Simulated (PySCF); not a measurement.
## Geometry relaxation, with input and output: C16H22Al2 (part 1 of 2)

System: C16H22Al2.
Method: PBE0-D3(BJ)/def2-SVP geometry optimisation, gas phase (PySCF 2.14.0).

It belongs to a series of runs on one base structure; here: bridge Ph.

Figures and captions count atoms from 1; PySCF's output counts them from 0.

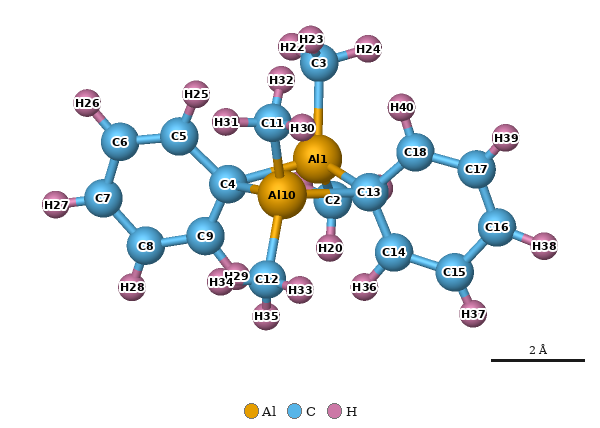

The structure as given in the input (ball-and-stick view, seen at a tilt; atoms are numbered from 1 in the order of the input). Sticks mark near contacts. Bond lengths as drawn: Al–C 1.95 to 2.20 Å, C–C 1.33 to 1.49 Å and C–H 1.01 to 1.14 Å.

## The input
```
{"job": {"xc": "PBE0", "basis": "def2-SVP", "d3": "d3bj", "grid": 1, "maxiter": 40, "shake": 0.03, "kind": "geom"}, "charge": 0, "multiplicity": 1}
Al     0.547430     1.092670    -0.515790
C      1.862680     1.112310    -1.959310
C     -0.249790     2.918910     0.098140
C     -1.081310    -0.046880    -1.200700
C     -2.428570     0.578610    -1.354530
C     -3.266410     0.402740    -2.411770
C     -2.851500    -0.497610    -3.406160
C     -1.620420    -1.139500    -3.332790
C     -0.846430    -0.921010    -2.174350
Al    -0.772790    -0.811970     0.837030
C     -2.058600    -0.022850     2.151560
C     -0.591030    -2.784270     0.689610
C      1.142090     0.022130     1.111620
C      2.203240    -0.902930     0.823280
C      3.363390    -1.115800     1.587750
C      3.519940    -0.309820     2.777980
C      2.541120     0.580330     3.121440
C      1.387430     0.728440     2.351800
H      2.741460     1.697200    -1.638830
H      2.196110     0.169030    -2.235340
H      1.456550     1.599140    -2.898240
H     -0.564850     3.444800    -0.743420
H     -0.948110     2.957380     0.824720
H      0.621540     3.530560     0.512070
H     -2.675460     1.253150    -0.534440
H     -4.232200     0.950380    -2.473820
H     -3.541150    -0.710590    -4.203510
H     -1.350220    -1.819970    -4.065760
H      0.117900    -1.478890    -2.197550
H     -1.801700    -0.319500     3.089640
H     -3.066550    -0.386420     1.941400
H     -2.084750     1.037490     2.134050
H     -0.226330    -3.174770     1.627870
H     -1.593070    -3.241790     0.533140
H      0.016670    -3.162740    -0.152360
H      2.151810    -1.493290    -0.092420
H      4.152050    -1.710270     1.340910
H      4.443440    -0.543940     3.363010
H      2.628200     1.134160     3.971110
H      0.685690     1.448600     2.595870
```

The first line tells a small driver script what to run in PySCF; the rest is the geometry in Å.

Machine: 2 CPU threads, shared host.

Launch command:
```bash
OMP_NUM_THREADS=2 python <driver script> task.json out
```

## Output
```
step   0  E = -1106.27186583  max force = 0.100527
step   1  E = -1106.32413244  max force = 0.046031
step   2  E = -1106.30460482  max force = 0.058607
step   3  E = -1106.33561161  max force = 0.018883
step   4  E = -1106.33949794  max force = 0.006587
step   5  E = -1106.33816082  max force = 0.014797
step   6  E = -1106.34011149  max force = 0.003229
step   7  E = -1106.34026937  max force = 0.001992
step   8  E = -1106.34029610  max force = 0.004797
step   9  E = -1106.34048167  max force = 0.001427
step  10  E = -1106.34056509  max force = 0.000751
step  11  E = -1106.34061459  max force = 0.001809
step  12  E = -1106.34068526  max force = 0.001112
step  13  E = -1106.34072234  max force = 0.000730
step  14  E = -1106.34082355  max force = 0.000843
step  15  E = -1106.34088404  max force = 0.000799
step  16  E = -1106.34096175  max force = 0.000701
step  17  E = -1106.34097271  max force = 0.000985
step  18  E = -1106.34092505  max force = 0.000940
step  19  E = -1106.34097283  max force = 0.000856
step  20  E = -1106.34098292  max force = 0.000612
step  21  E = -1106.34097350  max force = 0.000429
step  22  E = -1106.34096891  max force = 0.000275
step  23  E = -1106.34096695  max force = 0.000201
step  24  E = -1106.34096595  max force = 0.000190
optimisation converged
```

## Trajectory as extended XYZ (Å, eV, eV/Å), 12 of the 25 frames kept, from step=0 to step=24
```
40
Properties=species:S:1:pos:R:3:forces:R:3 step=0 energy=-30103.19078
Al    0.5474    1.0927   -0.5158   -1.1342   1.7641  -0.0901
C     1.8627    1.1123   -1.9593   -0.8557   2.5659  -0.0719
C    -0.2498    2.9189    0.0981    5.1693  -1.4908  -0.7415
C    -1.0813   -0.0469   -1.2007   -3.8274   2.2268   2.0108
C    -2.4286    0.5786   -1.3545    2.5557   0.4665   1.9188
C    -3.2664    0.4027   -2.4118   -0.3907  -0.1628  -0.3576
C    -2.8515   -0.4976   -3.4062    0.1221  -0.0087   0.0052
C    -1.6204   -1.1395   -3.3328   -1.6498   1.7245   2.3500
C    -0.8464   -0.9210   -2.1744    2.6509  -2.9103  -3.5955
Al   -0.7728   -0.8120    0.8370   -0.4725  -0.1528  -0.1461
C    -2.0586   -0.0228    2.1516   -0.2092  -0.4174  -3.6146
C    -0.5910   -2.7843    0.6896   -0.7759   0.3586  -0.8375
C     1.1421    0.0221    1.1116    2.2928  -0.5810   2.2571
C     2.2032   -0.9029    0.8233    0.5335  -0.4441  -0.3488
C     3.3634   -1.1158    1.5877   -3.1230   4.0197   2.2666
C     3.5199   -0.3098    2.7780    1.0513  -2.5407  -1.7314
C     2.5411    0.5803    3.1214   -1.0637  -1.0597  -1.9135
C     1.3874    0.7284    2.3518    1.0199  -1.6353  -2.2124
H     2.7415    1.6972   -1.6388    0.0340   0.0253  -0.0718
H     2.1961    0.1690   -2.2353    0.8578  -2.3604  -0.6559
H     1.4566    1.5991   -2.8982    0.2392  -0.3169   0.8567
H    -0.5648    3.4448   -0.7434   -0.8859   1.1503  -1.9692
H    -0.9481    2.9574    0.8247   -2.9773  -0.1295   2.7861
H     0.6215    3.5306    0.5121   -0.6739  -0.5926  -0.4231
H    -2.6755    1.2531   -0.5344   -0.3529   0.2431  -0.0472
H    -4.2322    0.9504   -2.4738    0.5386  -0.4597   0.0287
H    -3.5412   -0.7106   -4.2035   -0.2389  -0.0942  -0.7344
H    -1.3502   -1.8200   -4.0658    0.7910  -1.5030  -1.5500
H     0.1179   -1.4789   -2.1976   -0.3721   0.1839   0.2303
H    -1.8017   -0.3195    3.0896    0.9040  -1.1107   3.3836
H    -3.0665   -0.3864    1.9414   -0.3251  -0.1286  -0.0699
H    -2.0848    1.0375    2.1340   -0.0290   1.5208  -0.0809
H    -0.2263   -3.1748    1.6279    0.4456  -0.3939   0.6162
H    -1.5931   -3.2418    0.5331    0.1464   0.2070   0.0927
H     0.0167   -3.1627   -0.1524    0.1507   0.1356   0.2421
H     2.1518   -1.4933   -0.0924   -0.1990  -0.1015  -0.2161
H     4.1521   -1.7103    1.3409    2.1247  -2.2195  -1.1383
H     4.4434   -0.5439    3.3630   -0.7454   0.6895  -0.1097
H     2.6282    1.1342    3.9711    0.3111   1.8442   2.7351
H     0.6857    1.4486    2.5959   -1.6371   1.6882   0.9472
40
Properties=species:S:1:pos:R:3:forces:R:3 step=2 energy=-30104.08166
Al    0.5415    1.1581   -0.5411   -0.1027  -0.4978  -0.3790
C     1.9048    1.1759   -1.9609    0.4792  -0.9728   0.2887
C    -0.2063    2.8325    0.0543   -1.3133   0.5458   0.1534
C    -1.0947   -0.0528   -1.2133    0.8271  -0.7578  -0.3910
C    -2.3280    0.6075   -1.2876   -0.9004   1.4059   1.3351
C    -3.3083    0.4502   -2.2600    2.8765  -1.7115  -0.1740
C    -2.8232   -0.4903   -3.1815   -3.0137  -0.2829  -2.8242
C    -1.6579   -1.2433   -3.2707    0.8494   0.5120   0.9219
C    -0.7469   -0.9891   -2.2444   -0.6644   0.2805   0.3149
Al   -0.7555   -0.7879    0.7876    0.2773   0.0489  -0.3423
C    -2.0337    0.0062    2.0281    0.0515   0.2474   0.9253
C    -0.5576   -2.7304    0.6622    0.0950  -0.1600   0.3815
C     1.1939    0.0553    1.1421   -0.4305  -0.2734  -0.8057
C     2.2280   -0.8602    0.8253   -0.6311  -0.4775  -1.3217
C     3.3599   -1.1171    1.5674    0.3384  -0.6735  -0.2764
C     3.4380   -0.4051    2.7427   -0.2502   0.6918   0.4990
C     2.4285    0.5080    3.0803    0.2729   1.3554   2.1372
C     1.2938    0.7944    2.3226    0.5892  -0.3514   0.3883
H     2.7800    1.7768   -1.6582    0.0063  -0.0459   0.0012
H     2.2857    0.1531   -2.2538   -0.2844   0.7929   0.2056
H     1.4882    1.6421   -2.8525   -0.1803   0.1694  -0.4354
H    -0.6166    3.3931   -0.8362    0.1850  -0.3681   0.7056
H    -1.0199    2.7611    0.8483    0.7972   0.1455  -0.8503
H     0.6038    3.4412    0.4591    0.2362   0.3582   0.2334
H    -2.5547    1.3274   -0.4966    0.1406   0.0591   0.2358
H    -4.2675    0.9638   -2.3065    0.0793  -0.0583  -0.0839
H    -3.5074   -0.6567   -4.0247   -0.1022  -0.1617  -0.1036
H    -1.4311   -1.9603   -4.1004   -0.4308   0.6879   0.6411
H     0.2033   -1.5186   -2.2311    0.2439  -0.0261   0.1539
H    -1.7801   -0.3053    3.0938   -0.2924   0.3495  -0.9730
H    -3.0546   -0.3617    1.8067    0.1132   0.0713   0.0933
H    -2.0582    1.1239    1.9862   -0.0234  -0.5676   0.1235
H    -0.1630   -3.1502    1.6153   -0.1194   0.1165  -0.2851
H    -1.5465   -3.1838    0.4909   -0.0496  -0.0808  -0.0276
H     0.1056   -3.0682   -0.1462    0.0488  -0.0281  -0.0523
H     2.1124   -1.4312   -0.1032   -0.0372   0.0374  -0.0450
H     4.1251   -1.8800    1.2494   -0.7441   0.8357   0.3138
H     4.2877   -0.5275    3.4009    0.2494   0.0026   0.3638
H     2.5409    1.0774    4.0443    0.0627  -0.5610  -0.7399
H     0.5181    1.5348    2.6545    0.7510  -0.6574  -0.3057
40
Properties=species:S:1:pos:R:3:forces:R:3 step=4 energy=-30105.03115
Al    0.5442    1.1441   -0.5455   -0.2539   0.1797  -0.0344
C     1.8923    1.1362   -1.9751    0.0354  -0.0715   0.0360
C    -0.1816    2.8680    0.0908    0.1584  -0.0025  -0.0142
C    -1.1133   -0.0456   -1.2074   -0.0598   0.0276   0.1981
C    -2.3597    0.6167   -1.2897    0.0466   0.0561   0.0527
C    -3.2585    0.3896   -2.3289   -0.0956   0.0396  -0.0563
C    -2.9363   -0.5145   -3.3385    0.1306   0.0886   0.2248
C    -1.7126   -1.1797   -3.2816    0.1762  -0.3039  -0.3387
C    -0.8157   -0.9584   -2.2418   -0.2046   0.0889  -0.0464
Al   -0.7460   -0.7992    0.7795    0.1023   0.0087  -0.0929
C    -2.0111    0.0013    2.0528    0.0345  -0.0127   0.0007
C    -0.5653   -2.7510    0.6365   -0.0413  -0.0009   0.0232
C     1.2169    0.0181    1.1242    0.0815  -0.1282  -0.0182
C     2.2528   -0.8949    0.8140   -0.0196  -0.1210  -0.2011
C     3.3618   -1.0855    1.6296   -0.1548   0.0910   0.0217
C     3.4544   -0.3474    2.8075    0.1711   0.0043   0.1630
C     2.4582    0.5616    3.1583   -0.0404   0.0963   0.0641
C     1.3562    0.7441    2.3254    0.0397  -0.0345   0.0488
H     2.7815    1.7182   -1.6787   -0.0032  -0.0011   0.0029
H     2.2429    0.1320   -2.2655   -0.0121   0.0147   0.0017
H     1.4743    1.6124   -2.8785    0.0056  -0.0076   0.0013
H    -0.6003    3.4321   -0.7607   -0.0348  -0.0134   0.0185
H    -0.9614    2.8057    0.8673    0.0110  -0.0260  -0.0369
H     0.6375    3.4858    0.5010   -0.0319  -0.0031   0.0106
H    -2.6294    1.3366   -0.5123   -0.0088   0.0035   0.0184
H    -4.2129    0.9195   -2.3582   -0.0150   0.0371   0.0363
H    -3.6316   -0.6952   -4.1622    0.0280  -0.0274   0.0058
H    -1.4509   -1.8878   -4.0711    0.0071  -0.0347  -0.0347
H     0.1335   -1.5036   -2.2369   -0.0388   0.0094  -0.0064
H    -1.7594   -0.3079    3.0827   -0.0159   0.0159  -0.0274
H    -3.0362   -0.3514    1.8494   -0.0061  -0.0013   0.0046
H    -2.0317    1.1022    2.0338   -0.0010   0.0078   0.0145
H    -0.1669   -3.1750    1.5739    0.0060   0.0003   0.0000
H    -1.5570   -3.2057    0.4691    0.0106  -0.0081  -0.0133
H     0.0889   -3.0876   -0.1829    0.0154   0.0076   0.0036
H     2.1847   -1.4818   -0.1066   -0.0121  -0.0104  -0.0350
H     4.1418   -1.8021    1.3583   -0.0356   0.0370  -0.0063
H     4.3191   -0.4836    3.4620    0.0021   0.0121   0.0326
H     2.5416    1.1344    4.0860    0.0154  -0.0225  -0.0201
H     0.5825    1.4621    2.6128    0.0079   0.0047  -0.0016
40
Properties=species:S:1:pos:R:3:forces:R:3 step=7 energy=-30105.05214
Al    0.5303    1.1433   -0.5495   -0.1024   0.0585  -0.0280
C     1.8820    1.1003   -1.9742    0.0177  -0.0333   0.0145
C    -0.1706    2.8645    0.0987    0.0481   0.0336  -0.0197
C    -1.1322   -0.0430   -1.2002   -0.0542  -0.0343   0.0577
C    -2.3708    0.6311   -1.2801    0.0202  -0.0122  -0.0659
C    -3.2572    0.4121   -2.3334   -0.0606   0.0475  -0.0003
C    -2.9296   -0.4890   -3.3450    0.0220  -0.0030   0.0223
C    -1.7134   -1.1728   -3.3027   -0.0154   0.0192   0.0116
C    -0.8385   -0.9501   -2.2449    0.0513  -0.0051  -0.0006
Al   -0.7420   -0.8065    0.7715    0.0821  -0.0196  -0.0425
C    -2.0004   -0.0079    2.0525    0.0007   0.0029   0.0008
C    -0.5573   -2.7578    0.6247   -0.0139  -0.0016   0.0083
C     1.2197    0.0071    1.1192    0.0243  -0.0607   0.0110
C     2.2628   -0.8982    0.8127    0.0102  -0.0182  -0.0330
C     3.3657   -1.0685    1.6430   -0.0539   0.0549   0.0161
C     3.4548   -0.3257    2.8212    0.0376  -0.0052   0.0333
C     2.4485    0.5772    3.1621    0.0013  -0.0049  -0.0029
C     1.3494    0.7377    2.3210   -0.0004   0.0039  -0.0115
H     2.7788    1.6718   -1.6807    0.0004  -0.0006   0.0023
H     2.2169    0.0876   -2.2511   -0.0037  -0.0009   0.0033
H     1.4761    1.5708   -2.8860    0.0077   0.0000  -0.0036
H    -0.6061    3.4334   -0.7409   -0.0090  -0.0005   0.0058
H    -0.9459    2.7861    0.8772   -0.0020  -0.0120   0.0037
H     0.6457    3.4825    0.5113   -0.0065  -0.0011   0.0066
H    -2.6438    1.3461   -0.4985   -0.0045  -0.0117  -0.0024
H    -4.2086    0.9483   -2.3664   -0.0071   0.0026  -0.0026
H    -3.6247   -0.6617   -4.1709   -0.0001   0.0079   0.0046
H    -1.4522   -1.8794   -4.0941    0.0039   0.0008   0.0023
H     0.1091   -1.4969   -2.2301    0.0019  -0.0069   0.0049
H    -1.7464   -0.3187    3.0803   -0.0012  -0.0017   0.0003
H    -3.0276   -0.3586    1.8545   -0.0009   0.0020  -0.0016
H    -2.0213    1.0934    2.0402   -0.0011   0.0015   0.0013
H    -0.1552   -3.1816    1.5606   -0.0024   0.0019   0.0017
H    -1.5437   -3.2214    0.4522    0.0051  -0.0042  -0.0093
H     0.1032   -3.0849   -0.1939    0.0087   0.0026   0.0035
H     2.2085   -1.4880   -0.1073   -0.0055  -0.0027  -0.0056
H     4.1550   -1.7750    1.3753   -0.0077   0.0040   0.0041
H     4.3180   -0.4526    3.4798    0.0041   0.0024   0.0054
H     2.5220    1.1570    4.0853    0.0034  -0.0009   0.0024
H     0.5683    1.4512    2.5996    0.0017  -0.0049   0.0018
40
Properties=species:S:1:pos:R:3:forces:R:3 step=9 energy=-30105.05792
Al    0.5201    1.1368   -0.5557   -0.0072   0.0081  -0.0169
C     1.8811    1.0580   -1.9711    0.0007  -0.0161   0.0005
C    -0.1625    2.8624    0.0950   -0.0223   0.0206  -0.0138
C    -1.1467   -0.0488   -1.1958   -0.0127  -0.0401   0.0042
C    -2.3779    0.6388   -1.2760   -0.0176   0.0352   0.0030
C    -3.2655    0.4483   -2.3340    0.0282  -0.0089   0.0097
C    -2.9411   -0.4463   -3.3522    0.0226   0.0021   0.0194
C    -1.7333   -1.1455   -3.3083    0.0299  -0.0329  -0.0681
C    -0.8540   -0.9475   -2.2493   -0.0734   0.0562   0.0299
Al   -0.7336   -0.8220    0.7640    0.0454  -0.0214  -0.0070
C    -1.9934   -0.0314    2.0495   -0.0051   0.0017   0.0183
C    -0.5360   -2.7716    0.6148    0.0065  -0.0012  -0.0070
C     1.2210   -0.0012    1.1175   -0.0303   0.0016   0.0022
C     2.2761   -0.8945    0.8205    0.0176  -0.0146  -0.0174
C     3.3756   -1.0461    1.6590   -0.0277   0.0096   0.0069
C     3.4508   -0.2988    2.8354    0.0064   0.0085  -0.0017
C     2.4310    0.5930    3.1649    0.0025   0.0217   0.0234
C     1.3349    0.7368    2.3165    0.0149  -0.0133  -0.0023
H     2.7834    1.6205   -1.6770    0.0015  -0.0037   0.0049
H     2.2032    0.0359   -2.2286   -0.0034   0.0080   0.0058
H     1.4930    1.5198   -2.8950    0.0049   0.0015  -0.0055
H    -0.6072    3.4350   -0.7375    0.0073  -0.0039   0.0107
H    -0.9342    2.7755    0.8772    0.0099   0.0021  -0.0016
H     0.6545    3.4779    0.5083    0.0076  -0.0002   0.0035
H    -2.6460    1.3454   -0.4852   -0.0015  -0.0041   0.0040
H    -4.2098    0.9971   -2.3641    0.0016   0.0032  -0.0005
H    -3.6306   -0.6001   -4.1866    0.0038  -0.0047   0.0092
H    -1.4779   -1.8456   -4.1079   -0.0052   0.0030   0.0045
H     0.0879   -1.5039   -2.2379   -0.0058  -0.0060  -0.0023
H    -1.7374   -0.3442    3.0767   -0.0036   0.0021  -0.0102
H    -3.0198   -0.3850    1.8520    0.0017   0.0026  -0.0023
H    -2.0194    1.0701    2.0414    0.0011  -0.0065  -0.0011
H    -0.1344   -3.1924    1.5524   -0.0083   0.0030  -0.0001
H    -1.5149   -3.2469    0.4331    0.0007  -0.0010  -0.0057
H     0.1356   -3.0888   -0.1991    0.0046  -0.0031   0.0029
H     2.2338   -1.4897   -0.0968    0.0000  -0.0007  -0.0005
H     4.1737   -1.7461    1.3994   -0.0066   0.0111   0.0036
H     4.3121   -0.4114    3.4990    0.0011  -0.0030   0.0041
H     2.4918    1.1787    4.0857   -0.0001  -0.0072  -0.0061
H     0.5432    1.4412    2.5886    0.0104  -0.0093  -0.0007
40
Properties=species:S:1:pos:R:3:forces:R:3 step=11 energy=-30105.06153
Al    0.5099    1.1239   -0.5617    0.0501  -0.0168  -0.0025
C     1.8808    1.0026   -1.9652   -0.0122   0.0159  -0.0120
C    -0.1469    2.8611    0.0867   -0.0160  -0.0184   0.0022
C    -1.1692   -0.0545   -1.1867   -0.0183  -0.0062  -0.0007
C    -2.3878    0.6566   -1.2605    0.0253  -0.0270  -0.0284
C    -3.2654    0.4965   -2.3307   -0.0562   0.0374   0.0063
C    -2.9509   -0.3848   -3.3641    0.0172  -0.0042   0.0050
C    -1.7566   -1.1062   -3.3281   -0.0291   0.0284   0.0354
C    -0.8883   -0.9381   -2.2547    0.0538  -0.0247  -0.0088
Al   -0.7242   -0.8485    0.7551   -0.0070  -0.0165   0.0164
C    -1.9900   -0.0782    2.0495    0.0000  -0.0117  -0.0040
C    -0.5063   -2.7951    0.5907    0.0154   0.0061  -0.0249
C     1.2171   -0.0116    1.1192   -0.0323   0.0283   0.0106
C     2.2907   -0.8875    0.8358   -0.0072   0.0064  -0.0032
C     3.3862   -1.0121    1.6838    0.0412  -0.0220  -0.0052
C     3.4473   -0.2558    2.8552   -0.0804   0.0000  -0.0648
C     2.4070    0.6177    3.1678    0.0021   0.0599   0.0930
C     1.3115    0.7356    2.3145    0.0585  -0.0456  -0.0263
H     2.7905    1.5501   -1.6655    0.0013  -0.0026   0.0035
H     2.1849   -0.0302   -2.1988    0.0017  -0.0069  -0.0021
H     1.5185    1.4556   -2.9038    0.0010   0.0011   0.0047
H    -0.5940    3.4401   -0.7391    0.0038   0.0037  -0.0066
H    -0.9119    2.7778    0.8757   -0.0036   0.0068   0.0061
H     0.6800    3.4654    0.4967    0.0058  -0.0048  -0.0056
H    -2.6519    1.3517   -0.4583   -0.0014  -0.0010  -0.0066
H    -4.2001    1.0615   -2.3597   -0.0068   0.0004  -0.0018
H    -3.6399   -0.5119   -4.2031   -0.0038   0.0069   0.0002
H    -1.5074   -1.7979   -4.1362    0.0069  -0.0020   0.0002
H     0.0435   -1.5115   -2.2449    0.0024  -0.0013   0.0023
H    -1.7333   -0.3971    3.0739    0.0000  -0.0012   0.0071
H    -3.0142   -0.4360    1.8479   -0.0007   0.0011  -0.0024
H    -2.0236    1.0232    2.0500    0.0033   0.0052  -0.0024
H    -0.1123   -3.2166    1.5310   -0.0061  -0.0031   0.0046
H    -1.4758   -3.2822    0.3911   -0.0026   0.0041  -0.0020
H     0.1817   -3.0984   -0.2150    0.0020  -0.0026   0.0049
H     2.2665   -1.4901   -0.0770   -0.0003  -0.0015   0.0014
H     4.1980   -1.6989    1.4337    0.0046  -0.0111  -0.0104
H     4.3068   -0.3499    3.5243   -0.0137   0.0073  -0.0051
H     2.4500    1.2108    4.0841   -0.0012   0.0121   0.0158
H     0.5063    1.4264    2.5796    0.0024   0.0001   0.0063
```

Run time: the PBE0-D3(BJ)/def2-SVP geometry optimisation behind this (40 atoms in its input) needed 23 min of wall time on 2 threads of Intel Xeon 6975P-C, with a peak memory of 4.1 GiB. The machine was shared with other jobs, which can slow a run.
